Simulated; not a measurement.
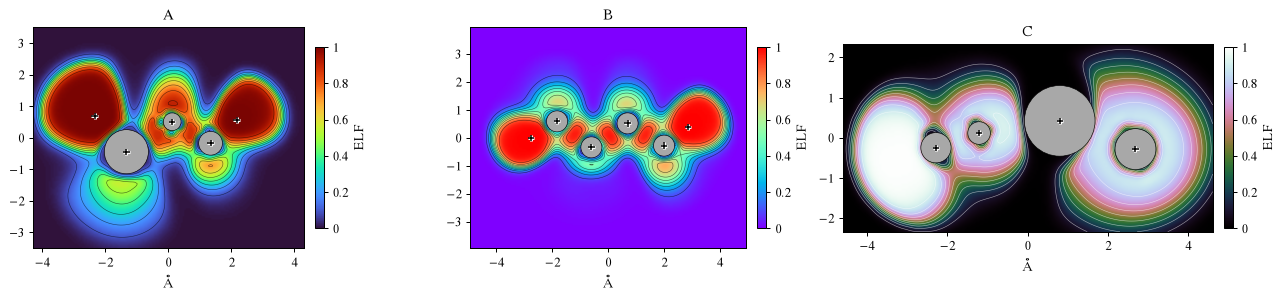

The ELF of 3 systems, each on a plane through atoms (crosses mark nuclei in the plane; grey discs cover the cores).

Computed with isolated molecule in a Gaussian basis; Kohn-Sham density functional theory, functional PBE0.

System 1: CClLiO, the molecular plane. Geometry: PBE0-D3(BJ)/def2-SVP.

```xyz
4

C     0.6397   -0.7169   -1.9490
Cl   -1.5197    1.4608    1.9566
Li   -1.0121    0.0372    0.6274
O     0.0042   -0.5688   -1.0219
```

System 2: C₄H₁₂N₂ (SMILES CCC(C)(N)N), the plane of atoms C2, C3 and C4. Geometry: B3LYP/6-31G*.

```json
{"atom": "C", "x (Å)": "-2.3763", "y (Å)": "-2.3250", "z (Å)": "-0.1964"}
{"atom": "C", "x (Å)": "-1.5336", "y (Å)": "-1.2676", "z (Å)": "-0.9150"}
{"atom": "C", "x (Å)": "-0.0833", "y (Å)": "-1.1085", "z (Å)": "-0.3820"}
{"atom": "C", "x (Å)": "0.6691", "y (Å)": "-0.0790", "z (Å)": "-1.2473"}
{"atom": "N", "x (Å)": "-0.1561", "y (Å)": "-0.7243", "z (Å)": "1.0358"}
{"atom": "N", "x (Å)": "0.7074", "y (Å)": "-2.3473", "z (Å)": "-0.3905"}
{"atom": "H", "x (Å)": "-2.4185", "y (Å)": "-2.1238", "z (Å)": "0.8780"}
{"atom": "H", "x (Å)": "-1.9607", "y (Å)": "-3.3308", "z (Å)": "-0.3336"}
{"atom": "H", "x (Å)": "-3.3990", "y (Å)": "-2.3397", "z (Å)": "-0.5897"}
{"atom": "H", "x (Å)": "-1.4778", "y (Å)": "-1.5007", "z (Å)": "-1.9877"}
{"atom": "H", "x (Å)": "-2.0384", "y (Å)": "-0.2925", "z (Å)": "-0.8456"}
{"atom": "H", "x (Å)": "1.6874", "y (Å)": "0.0552", "z (Å)": "-0.8673"}
{"atom": "H", "x (Å)": "0.7383", "y (Å)": "-0.4016", "z (Å)": "-2.2947"}
{"atom": "H", "x (Å)": "0.1552", "y (Å)": "0.8896", "z (Å)": "-1.2329"}
{"atom": "H", "x (Å)": "-0.5997", "y (Å)": "0.1892", "z (Å)": "1.1237"}
{"atom": "H", "x (Å)": "0.7960", "y (Å)": "-0.6308", "z (Å)": "1.3886"}
{"atom": "H", "x (Å)": "0.2390", "y (Å)": "-3.0408", "z (Å)": "0.1906"}
{"atom": "H", "x (Å)": "0.7523", "y (Å)": "-2.7258", "z (Å)": "-1.3356"}
```

System 3: CH₅O₂Si (charge −1), the plane of atoms O2, Si4 and H8. Geometry: r2SCAN-D4/def2-SVPD.

```yaml
atoms:
  - { symbol: C, position_ang: [1.6281, 3.2701, -1.5628] }
  - { symbol: O, position_ang: [1.6229, 2.0307, -2.2075] }
  - { symbol: O, position_ang: [1.9686, 0.4783, 0.1207] }
  - { symbol: Si, position_ang: [1.2126, 0.6352, -1.2606] }
  - { symbol: H, position_ang: [2.0021, 4.0445, -2.2587] }
  - { symbol: H, position_ang: [2.2734, 3.2665, -0.6626] }
  - { symbol: H, position_ang: [0.6100, 3.5769, -1.2355] }
  - { symbol: H, position_ang: [1.4309, -0.4253, -2.3283] }
  - { symbol: H, position_ang: [-0.3092, 0.7774, -1.1519] }
```

### Match each panel to its system.

Panel A is system 3, CH₅O₂Si: the plane holds C, O, Si and H. C–O (1.40 Å): the ELF peaks at about 0.90 between the atoms (a shared but strongly polarised pair). Panel B is system 2, C₄H₁₂N₂: the plane holds C and H. C–C (1.53 Å): the ELF peaks at about 0.95 between the atoms, as expected for a covalent bond. Panel C is system 1, CClLiO: the plane holds C, Cl, Li and O. C–O (1.13 Å): the ELF peaks at about 0.85 between the atoms (a multiple bond).

Time and hardware: 3 timed runs behind this (inputs of 4 to 18 atoms) took 12 to 45 s of wall time each, on 1 to 2 threads of AMD EPYC (Zen 3). Launch command of the longest: `dft run input.yaml --threads 2 --pin off --max-ram 4350MiB --events-out events.jsonl --progress --plain --runs-dir runs`. The hosts were shared, and the program was a development build.
